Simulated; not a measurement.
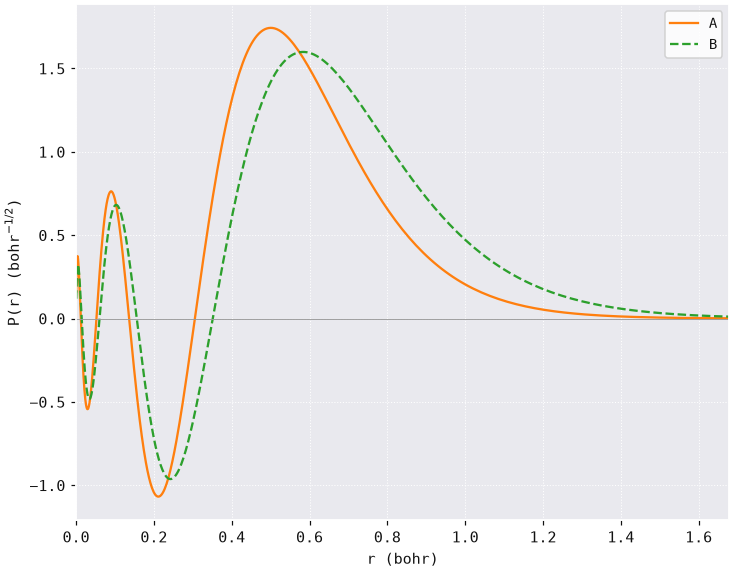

Two nuclei with the same 71 electrons, [Xe] 4f14 5d3 (high spin), were computed: Am²⁴⁺; Lr³²⁺. All numbers are computed, not measured: scalar-relativistic Kohn-Sham, PBE, spin-polarised, spherical densities, point nucleus (the in-house radial solver).

The plot shows P(r) = r R(r) of the 5s down orbital in both runs (large components where relativistic).

> Assign A and B.

A is Lr³²⁺ (⟨r⟩ = 0.509 bohr, eigenvalue −1375 eV); B is Am²⁴⁺ (⟨r⟩ = 0.600 bohr, eigenvalue −892.1 eV). The larger nuclear charge pulls the orbital in.

Cost: of two timed runs behind this, the shorter took 0.38 s of wall time and the longer 0.4 s, on one thread (processor not recorded).
